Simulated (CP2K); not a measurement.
# C2H7BN2 (SMILES CC1NB1N) at AM1

What is the vertical ionisation energy of C2H7BN2 at AM1? 

The calculation is run with CP2K 2026.2.

2 further runs of the same task are left out: 2 set aside as unsound or not needed.

## Step 1: The molecule

The species is C2H7BN2 (12 atoms), meant as a singlet with charge 0. As SMILES, `CC1NB1N`. Geometry: relaxed at GFN2-xTB.

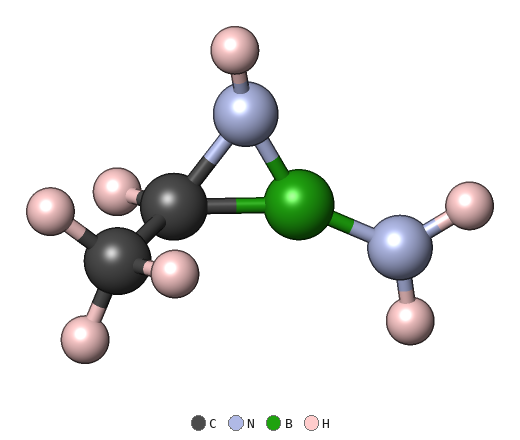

The structure, seen from a chosen angle (carbon dark grey, nitrogen light blue, boron green, hydrogen pink).

## Step 2: The energy at AM1

File gas.inp:

```
&GLOBAL
  PROJECT gas
  RUN_TYPE ENERGY
  PRINT_LEVEL MEDIUM
&END

&FORCE_EVAL
  METHOD QUICKSTEP
  &DFT
    CHARGE 0
    MULTIPLICITY 1
    # Quickstep
    &QS
      METHOD AM1
      EPS_DEFAULT 1.0E-10
      &SE
        &COULOMB
          CUTOFF [angstrom] 50
          RC_RANGE [angstrom] 0
        &END
        &EXCHANGE
          CUTOFF [angstrom] 50
          RC_RANGE [angstrom] 0
        &END
      &END
    &END
    # no periodic images
    &POISSON
      PERIODIC NONE
      POISSON_SOLVER ANALYTIC
    &END
    # self-consistent field
    &SCF
      SCF_GUESS ATOMIC
      EPS_SCF 1.0E-06
      MAX_SCF 100
      ADDED_MOS 8
      &DIAGONALIZATION
        ALGORITHM STANDARD
      &END
      &MIXING
        METHOD DIRECT_P_MIXING
        ALPHA 0.4
      &END
    &END
    &PRINT
      &MOMENTS
        PERIODIC F
        REFERENCE COM
        MAX_MOMENT 1
      &END
      &MO ON
        ENERGIES T
        OCCUPATION_NUMBERS T
        NDIGITS 6
        &EACH
          QS_SCF 0
        &END
        ADD_LAST NUMERIC
      &END
      &HIRSHFELD OFF
      &END
    &END
  &END
  # atoms, cell and kinds
  &SUBSYS
    &CELL
      ABC [angstrom] 11.8 11.9 12.1
      PERIODIC NONE
    &END
    &COORD
      UNIT bohr
      C     -2.3696599     1.2769635     1.8015137
      C     -0.1091884     1.5027669     0.0453156
      N      2.2804081     0.3521316     0.8579546
      B      1.1931164    -0.8065351    -1.1843481
      N      1.4388375    -2.7747038    -2.8967801
      H     -4.0983813     1.7487337     0.7898488
      H     -2.1975058     2.5590293     3.4085557
      H     -2.5355589    -0.6449257     2.5168506
      H      0.1057113     3.4317048    -0.6621978
      H      3.1419342     0.3919292     2.5395085
      H      2.8695491    -4.0207136    -2.8363844
      H      0.2807188    -3.0163808    -4.3798560
    &END
    &TOPOLOGY
      &CENTER_COORDINATES
      &END
    &END
  &END
&END
```

The run is started by

```sh
$ OMP_NUM_THREADS=1 cp2k.psmp -i gas.inp -o gas.out
```

The program printed:

```text
CP2K| version string:                                       CP2K version 2026.2
[...]
 GLOBAL| Method name                                                        CP2K
[...]
 GLOBAL| Run type                                                         ENERGY
[...]
                             - Atoms:                                         12
[...]
                             - Spherical basis functions:                     27
[...]
 Number of electrons:                                                         28
[...]
     1 P_Mix/Diag. 0.40E+00    0.0     0.80226801       -21.9468414335 -2.19E+01
[...]
    16 DIIS/Diag.  0.14E-06    0.0     0.00000019       -30.7398465088 -4.75E-12
  *** SCF run converged in    16 steps ***
  Core-core repulsion energy [eV]:                           2024.24787978999620
  Core Hamiltonian energy [eV]:                             -1322.31780490764754
  Two-electron integral energy [eV]:                        -3076.80767585136346
  Electronic energy [eV]:                                   -2860.72164283332950
  Total energy [eV]:                                         -836.47376304333295
  Atomic reference energy [eV]:                               836.26060029386917
  Heat of formation [kcal/mol]:                                -4.91565016945403
[...]
 SE_DIPOLE| Moment [Debye]          0.00965869       1.34208453       0.39933683
 SE_DIPOLE| Derivative [a.u.]       0.00000000       0.00000000       0.00000000
 ENERGY| Total FORCE_EVAL ( QS ) energy [hartree]            -30.739846508827718
[...]
```

It took 0.28 s on 1 thread of Arm Neoverse V1, shared host.

## Step 3: The doublet cation, same level

File qs.inp:

```
&GLOBAL
   PROJECT qs
   RUN_TYPE ENERGY
   PRINT_LEVEL MEDIUM
&END GLOBAL

&FORCE_EVAL
   METHOD Quickstep
   &DFT
      CHARGE 1
      MULTIPLICITY 2
      SPIN_POLARIZED T
      ! Quickstep
      &QS
         METHOD AM1
         EPS_DEFAULT 1.0E-10
         &SE
            &COULOMB
               CUTOFF [angstrom] 50
               RC_RANGE [angstrom] 0
            &END COULOMB
            &EXCHANGE
               CUTOFF [angstrom] 50
               RC_RANGE [angstrom] 0
            &END EXCHANGE
         &END SE
      &END QS
      &POISSON
         PERIODIC NONE
         POISSON_SOLVER ANALYTIC
      &END POISSON
      &SCF
         SCF_GUESS ATOMIC
         EPS_SCF 1.0E-06
         MAX_SCF 150
         ADDED_MOS 2
         &DIAGONALIZATION
            ALGORITHM STANDARD
         &END DIAGONALIZATION
         &MIXING
            METHOD DIRECT_P_MIXING
            ALPHA 0.4
         &END MIXING
      &END SCF
      ! extra output
      &PRINT
         &MOMENTS
            PERIODIC F
            REFERENCE COM
            MAX_MOMENT 1
         &END MOMENTS
         &MO ON
            ENERGIES T
            OCCUPATION_NUMBERS T
            NDIGITS 6
            &EACH
               QS_SCF 0
            &END EACH
            ADD_LAST NUMERIC
         &END MO
         &HIRSHFELD OFF
         &END HIRSHFELD
      &END PRINT
   &END DFT
   &SUBSYS
      ! box in angstrom
      &CELL
         ABC [angstrom] 11.8 11.9 12.1
         PERIODIC NONE
      &END CELL
      &COORD
         UNIT bohr
         C     -2.3696599     1.2769635     1.8015137
         C     -0.1091884     1.5027669     0.0453156
         N      2.2804081     0.3521316     0.8579546
         B      1.1931164    -0.8065351    -1.1843481
         N      1.4388375    -2.7747038    -2.8967801
         H     -4.0983813     1.7487337     0.7898488
         H     -2.1975058     2.5590293     3.4085557
         H     -2.5355589    -0.6449257     2.5168506
         H      0.1057113     3.4317048    -0.6621978
         H      3.1419342     0.3919292     2.5395085
         H      2.8695491    -4.0207136    -2.8363844
         H      0.2807188    -3.0163808    -4.3798560
      &END COORD
      &TOPOLOGY
         &CENTER_COORDINATES
         &END CENTER_COORDINATES
      &END TOPOLOGY
   &END SUBSYS
&END FORCE_EVAL
```

The run is started by

```sh
$ OMP_NUM_THREADS=1 cp2k.psmp -i qs.inp > qs.out 2>&1
```

The program printed:

```text
CP2K| version string:                                       CP2K version 2026.2
[...]
 GLOBAL| Method name                                                        CP2K
[...]
 GLOBAL| Run type                                                         ENERGY
[...]
                             - Atoms:                                         12
[...]
                             - Spherical basis functions:                     27
[...]
 Number of electrons:                                                         14
[...]
     1 P_Mix/Diag. 0.40E+00    0.0     0.39943716       -21.5385554119 -2.15E+01
[...]
    25 DIIS/Diag.  0.22E-06    0.0     0.00000099       -30.4304784677 -9.48E-12
  *** SCF run converged in    25 steps ***
  Core-core repulsion energy [eV]:                           2024.24787978999620
  Core Hamiltonian energy [eV]:                             -1287.15681605985424
  Two-electron integral energy [eV]:                        -3130.29298850864052
  Electronic energy [eV]:                                   -2852.30331031417472
  Total energy [eV]:                                         -828.05543052417818
  Atomic reference energy [eV]:                               836.26060029386917
  Heat of formation [kcal/mol]:                               189.21572493433857
[...]
 SE_DIPOLE| Moment [Debye]         -1.74077472       0.79014462       0.11928269
 SE_DIPOLE| Derivative [a.u.]       0.00000000       0.00000000       0.00000000
 ENERGY| Total FORCE_EVAL ( QS ) energy [hartree]            -30.430478467733899
[...]
```

It took 0.32 s on 1 thread of Arm Neoverse V1, shared host.

## Step 4: What came out

At AM1:

| quantity | value |
| --- | --- |
| singlet C2H7BN2: total energy | -30.73985 Eh |
| singlet C2H7BN2: dipole moment | 1.40 D |
| singlet C2H7BN2: HOMO energy | -9.12 eV |
| singlet C2H7BN2: LUMO energy | 1.95 eV |
| singlet C2H7BN2: HOMO–LUMO gap | 11.07 eV |
| singlet C2H7BN2: heat of formation | -4.9 kcal/mol |
| doublet cation: total energy | -30.43048 Eh |
| doublet cation: HOMO energy (highest over α and β) | -16.07 eV |
| doublet cation: LUMO energy (lowest over α and β) | -7.70 eV |
| doublet cation: heat of formation | 189.2 kcal/mol |
| vertical ionisation energy (to the doublet cation) | 8.418 eV |

**Reading.** The vertical ionisation energy comes to 8.42 eV (812 kJ/mol).
